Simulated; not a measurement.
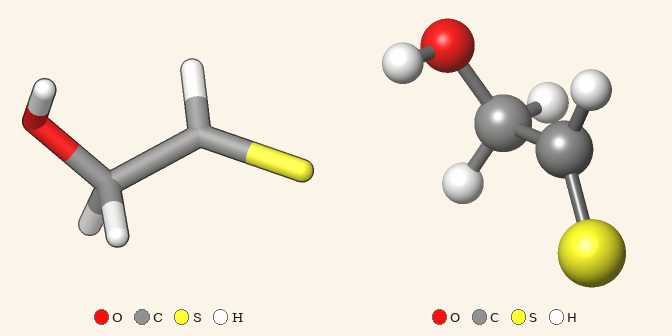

The picture comes from a calculation with the program.

The same structure drawn twice, from different directions.

Describe the molecule.

The molecule is C₂H₄OS. This geometry has C1 symmetry. Coordination: 1 O bent; 1 C tetrahedral; 1 C trigonal planar.

The PBE0-D4/def2-TZVP run behind this (8 atoms in its input) took 24 s on 2 threads of Arm Neoverse V2. The host was shared with other jobs. The program was a development build.
